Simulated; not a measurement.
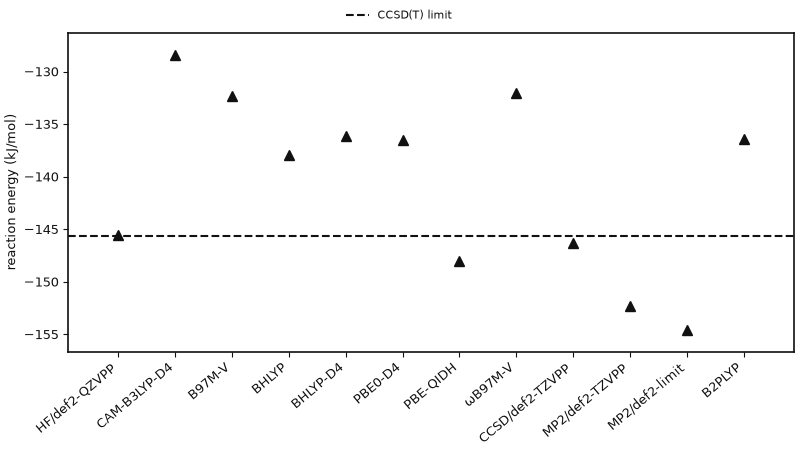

Electronic reaction energy of CH₅BF₂Si (BC(F)[SiH2]F) + H₂ ([H][H]) → CH₆BFSi (BC[SiH2]F) + HF (F) (SMILES in brackets) at several levels (functionals in def2-TZVPP unless a basis is named), isolated molecules at PBE0-D4 triple-zeta geometries, minima by their frequencies, no zero-point or thermal terms. The line is frozen-core CCSD(T) at the basis limit (MP2 extrapolated from triple and quadruple zeta, plus CCSD(T) less MP2 in a smaller set). PBE-QIDH and B2PLYP hold a correlation term that converges slowly with the basis, so part of the distance to the limit is basis error. No dispersion term is added to BHLYP, PBE-QIDH and B2PLYP. The distance of CCSD/def2-TZVPP and MP2/def2-TZVPP to the limit includes basis error.

**What do zero-point energy and temperature add?**

Zero-point change 18.6 kJ/mol; at 298.15 K and 1 bar the CCSD(T) limit plus thermal terms gives an enthalpy of reaction of −128.8 and a free energy of −135.5 kJ/mol (harmonic PBE0-D4 modes, ideal gas).

**Give the values.**

```tsv
level	kJ/mol	less CCSD(T) limit
HF/def2-QZVPP	−145.6	0.1
CAM-B3LYP-D4	−128.4	17.3
B97M-V	−132.4	13.3
BHLYP	−138.0	7.7
BHLYP-D4	−136.2	9.5
PBE0-D4	−136.5	9.1
PBE-QIDH	−148.0	−2.3
ωB97M-V	−132.1	13.6
CCSD/def2-TZVPP	−146.3	−0.7
MP2/def2-TZVPP	−152.3	−6.6
MP2/def2-limit	−154.5	−8.9
B2PLYP	−136.4	9.3
CCSD(T) limit	−145.7	0.0
```

Note: one conformer of each flexible molecule.
